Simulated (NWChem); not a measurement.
**Run report: NH, geometry relaxation (part 1 of 2)**

- system: NH (imidogen), multiplicity 3
- method: M06-2X/6-31G*, UKS (NWChem 7.3.0)

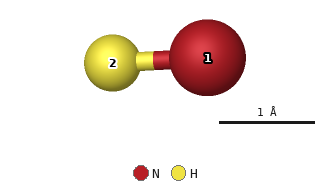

Figure 1. The input geometry (ball-and-stick view, seen at a tilt; atoms are numbered from 1 in the order of the input).

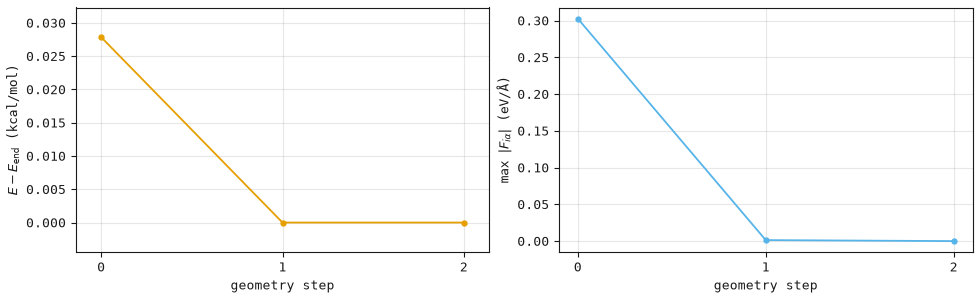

Figure 2. Progress of the relaxation, step by step (steps are counted from 0). The largest moves after the best rigid fit, 0.004 Å, are those of N1 and H2. By element the largest moves are N 0.004 Å, H 0.004 Å. Distances before and after: N1–H2 1.036 → 1.044 Å. After 2 geometry steps the energy has fallen by 0.03 kcal/mol. Largest force component: 0.3 eV/Å at the start, under 0.0001 eV/Å at the end. (Atoms are counted from 1 in the order of the input.)

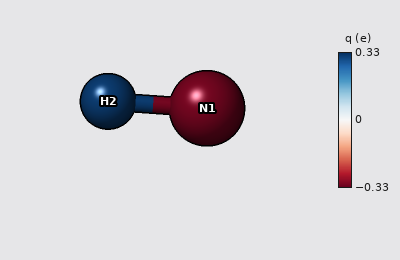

Figure 3. Mulliken charges, as the colour of each atom (ball-and-stick view, seen at an oblique angle; atoms are numbered from 1 in the order of the input). By element: N −0.31 and H +0.31 e.

The input that produced these results follows, with the program's output.

The input
```
start hn
memory total 2200 mb

geometry units au
  N   0.00000000  0.00000000  0.00000000
  H   0.00000000  0.00000000  1.95815311
end

basis spherical bse
  * library 6-31G*
end

dft
  xc m06-2x
  mult 3
  grid fine
  convergence energy 1e-05
  maxiter 100
  mulliken
  print low
end

driver
  tight
  maxiter 40
end

task dft optimize
```

Command:
```bash
nwchem hn.nw > hn.out
```

Log
```
Northwest Computational Chemistry Package (NWChem) 7.3.0
             --------------------------------------------------------

           Job information
           ---------------

    nwchem branch   = 7.3.0
    use scalapack   = T
    input           = hn.nw
    prefix          = hn.
    data base       = ./hn.db
    status          = startup
    nproc           =        1

           Memory information
           ------------------

    heap     =     72089598 doubles =      550.0 Mbytes
    stack    =     72089595 doubles =      550.0 Mbytes
    global   =    144179200 doubles =     1100.0 Mbytes (distinct from heap & stack)
    total    =    288358393 doubles =     2200.0 Mbytes
    verify   = yes
    hardfail = no

           Directory information
           ---------------------

  0 permanent = .
  0 scratch   = .

                                NWChem Input Module
                                -------------------

 ORDER OF PRIMARY AXIS IS BEING SET TO 4
 C4V symmetry detected

          ------
          auto-z
          ------
  no constraints, skipping    0.0000000000000000
  no constraints, skipping    0.0000000000000000

                             Geometry "geometry" -> ""
                             -------------------------

 Output coordinates in a.u. (scale by  1.000000000 to convert to a.u.)

  No.       Tag          Charge          X              Y              Z
 ---- ---------------- ---------- -------------- -------------- --------------
    1 N                    7.0000     0.00000000     0.00000000    -0.24476914
    2 H                    1.0000     0.00000000     0.00000000     1.71338397

      Atomic Mass
      -----------

      N                 14.003070
      H                  1.007825

 Effective nuclear repulsion energy (a.u.)       3.5747970699

            Nuclear Dipole moment (a.u.)
            ----------------------------
        X                 Y               Z
 ---------------- ---------------- ----------------
     0.0000000000     0.0000000000     0.0000000000

      Symmetry information
      --------------------

 Group name             C4v
 Group number             18
 Group order               8
 No. of unique centers     2

      Symmetry unique atoms

     1    2

                                Z-matrix (autoz)
                                --------

 Units are Angstrom for bonds and degrees for angles

      Type          Name      I     J     K     L     M      Value
      ----------- --------  ----- ----- ----- ----- ----- ----------
    1 Stretch                  1     2                       1.03621

            XYZ format geometry
            -------------------
     2
 geometry
 N                     0.00000000     0.00000000    -0.12952626
 H                     0.00000000     0.00000000     0.90668382

 ==============================================================================
                                internuclear distances
 ------------------------------------------------------------------------------
       center one      |      center two      | atomic units |       a.u.
 ------------------------------------------------------------------------------
    2 H                |   1 N                |     1.95815  |     1.95815
 ------------------------------------------------------------------------------
                         number of included internuclear distances:          1
 ==============================================================================

 Summary of "ao basis" -> "" (spherical)
 ------------------------------------------------------------------------------
       Tag                 Description            Shells   Functions and Types
 ---------------- ------------------------------  ------  ---------------------
 *                           6-31G*                   on all atoms

                           NWChem Geometry Optimization
                           ----------------------------

  no constraints, skipping    0.0000000000000000
 maximum gradient threshold         (gmax) =   0.000015
 rms gradient threshold             (grms) =   0.000010
 maximum cartesian step threshold   (xmax) =   0.000060
 rms cartesian step threshold       (xrms) =   0.000040
 fixed trust radius                (trust) =   0.300000
 maximum step size to saddle      (sadstp) =   0.100000
 energy precision                  (eprec) =   5.0D-06
 maximum number of steps          (nptopt) =   40
 initial hessian option           (inhess) =    0
 line search option               (linopt) =    1
 hessian update option            (modupd) =    1
 saddle point option              (modsad) =    0
 initial eigen-mode to follow     (moddir) =    0
 initial variable to follow       (vardir) =    0
 follow first negative mode     (firstneg) =    T
 apply conjugacy                    (opcg) =    F
 source of zmatrix                         =   autoz

          -------------------
          Energy Minimization
          -------------------

 Names of Z-matrix variables
    1

 Variables with the same non-blank name are constrained to be equal

 Using diagonal initial Hessian
 Scaling for Hessian diagonals: bonds = 1.00  angles = 0.25  torsions = 0.10

          --------
          Step   0
          --------

                         Geometry "geometry" -> "geometry"
                         ---------------------------------

 Output coordinates in a.u. (scale by  1.000000000 to convert to a.u.)

  No.       Tag          Charge          X              Y              Z
 ---- ---------------- ---------- -------------- -------------- --------------
    1 N                    7.0000     0.00000000     0.00000000    -0.24476914
    2 H                    1.0000     0.00000000     0.00000000     1.71338397

      Atomic Mass
      -----------

      N                 14.003070
      H                  1.007825

 Effective nuclear repulsion energy (a.u.)       3.5747970699

            Nuclear Dipole moment (a.u.)
            ----------------------------
        X                 Y               Z
 ---------------- ---------------- ----------------
     0.0000000000     0.0000000000     0.0000000000

      Symmetry information
      --------------------

 Group name             C4v
 Group number             18
 Group order               8
 No. of unique centers     2

      Symmetry unique atoms

     1    2

                                 NWChem DFT Module
                                 -----------------

                      Basis "ao basis" -> "ao basis" (spherical)
                      -----
  [basis functions not shown]

 Summary of "ao basis" -> "ao basis" (spherical)
 ------------------------------------------------------------------------------
       Tag                 Description            Shells   Functions and Types
 ---------------- ------------------------------  ------  ---------------------
 N                           6-31G*                  6       14   3s2p1d
 H                           6-31G*                  2        2   2s

  Caching 1-el integrals

 !! scf_movecs_sym_adapt:    2 vectors were symmetry contaminated

  Symmetry fudging

 !! scf_movecs_sym_adapt:    2 vectors were symmetry contaminated

  Symmetry fudging
   Time after variat. SCF:      0.1

     ---------------------------------------------
      Total Density - Mulliken Population Analysis
     ---------------------------------------------

    Atom       Charge   Shell Charges
 -----------   ------   -------------------------------------------------------
    1 N    7     7.33   2.00  0.92  1.89  1.02  1.50  0.01
    2 H    1     0.67   0.45  0.22

     --------------------------------------------
      Spin Density - Mulliken Population Analysis
     --------------------------------------------

    Atom       Charge   Shell Charges
 -----------   ------   -------------------------------------------------------
    1 N    7     2.00   0.00  0.00  1.07  0.00  0.93  0.00
    2 H    1     0.00   0.00  0.00
   Time prior to 1st pass:      0.1

           Memory utilization after 1st SCF pass:
           Heap Space remaining (MW):       38.18            38177198
          Stack Space remaining (MW):       72.09            72089324

   convergence    iter        energy       DeltaE   RMS-Dens  Diis-err    time
 ---------------- ----- ----------------- --------- --------- ---------  ------
 d= 0,ls=0.0,diis     1    -55.1700540043 -5.87D+01  1.22D-02  4.60D-02     0.1
                                                     4.91D-03  1.22D-02
 d= 0,ls=0.0,diis     2    -55.1865973596 -1.65D-02  2.91D-03  3.65D-03     0.1
                                                     4.03D-03  6.77D-03
 d= 0,ls=0.0,diis     3    -55.1890262100 -2.43D-03  1.44D-03  6.87D-04     0.2
                                                     4.83D-04  3.64D-05
 d= 0,ls=0.0,diis     4    -55.1893026811 -2.76D-04  1.98D-04  8.21D-06     0.2
                                                     4.94D-04  5.19D-05
 d= 0,ls=0.0,diis     5    -55.1893315829 -2.89D-05  1.27D-04  1.80D-06     0.2
                                                     1.24D-04  1.25D-06
  Resetting Diis
 d= 0,ls=0.0,diis     6    -55.1893339613 -2.38D-06  3.68D-05  7.46D-08     0.3
                                                     4.80D-05  9.57D-08
 d= 0,ls=0.0,diis     7    -55.1893341270 -1.66D-07  3.44D-06  1.52D-09     0.3
                                                     5.95D-06  3.48D-09

         Total DFT energy =      -55.189334127014
      One electron energy =      -81.625365806078
           Coulomb energy =       30.026217853795
    Exchange-Corr. energy =       -7.164983244608
 Nuclear repulsion energy =        3.574797069878

 Numeric. integr. density =        7.999999937149

     Total iterative time =      0.2s

                  Occupations of the irreducible representations
                  ----------------------------------------------

                     irrep           alpha         beta
                     --------     --------     --------
                     a1                3.0          3.0
                     a2                0.0          0.0
                     b1                0.0          0.0
                     b2                0.0          0.0
                     e                 2.0          0.0

     ---------------------------------------------
      Total Density - Mulliken Population Analysis
     ---------------------------------------------

    Atom       Charge   Shell Charges
 -----------   ------   -------------------------------------------------------
    1 N    7     7.31   2.00  0.89  2.07  1.06  1.27  0.02
    2 H    1     0.69   0.52  0.18

     --------------------------------------------
      Spin Density - Mulliken Population Analysis
     --------------------------------------------

    Atom       Charge   Shell Charges
 -----------   ------   -------------------------------------------------------
    1 N    7     2.08   0.00  0.05  1.29 -0.02  0.76  0.00
    2 H    1    -0.08  -0.03 -0.04

     -------------------------------------------
      Total Density - Lowdin Population Analysis
     -------------------------------------------

    Atom       Charge   Shell Charges
 -----------   ------   -------------------------------------------------------
    1 N    7     7.20   2.00  0.90  1.98  0.89  1.42  0.02
    2 H    1     0.80   0.48  0.32

     ------------------------------------------
      Spin Density - Lowdin Population Analysis
     ------------------------------------------

    Atom       Charge   Shell Charges
 -----------   ------   -------------------------------------------------------
    1 N    7     2.05   0.00  0.03  1.25 -0.01  0.79  0.00
    2 H    1    -0.05  -0.03 -0.03

     --------------------------
     Expectation value of S2:
     --------------------------
      <S2> =      2.0060 (Exact =     2.0000)

                         DFT ENERGY GRADIENTS

    atom               coordinates                        gradient
                 x          y          z           x          y          z
   1 N       0.000000   0.000000  -0.244769    0.000000   0.000000   0.005887
   2 H       0.000000   0.000000   1.713384    0.000000   0.000000  -0.005887

  no constraints, skipping    0.0000000000000000

@ ---- ---------------- -------- -------- -------- -------- -------- --------
@    0     -55.18933413  0.0D+00  0.00589  0.00589  0.00000  0.00000      0.3

                                Z-matrix (autoz)
                                --------

 Units are Angstrom for bonds and degrees for angles

      Type          Name      I     J     K     L     M      Value     Gradient
      ----------- --------  ----- ----- ----- ----- ----- ---------- ----------
    1 Stretch                  1     2                       1.03621   -0.00589

  no constraints, skipping    0.0000000000000000
  no constraints, skipping    0.0000000000000000
  no constraints, skipping    0.0000000000000000

                                 NWChem DFT Module
                                 -----------------

  Caching 1-el integrals
   Time after variat. SCF:      0.3

     ---------------------------------------------
      Total Density - Mulliken Population Analysis
     ---------------------------------------------

    Atom       Charge   Shell Charges
 -----------   ------   -------------------------------------------------------
    1 N    7     7.31   2.00  0.89  2.07  1.06  1.27  0.02
    2 H    1     0.69   0.52  0.18

     --------------------------------------------
      Spin Density - Mulliken Population Analysis
     --------------------------------------------
```

Time and hardware: the NWChem run behind this (2 atoms in its input) took 1.5 s of wall time on one thread of Intel Xeon Platinum 8375C (Ice Lake). The host was shared with other jobs, which can slow a run.
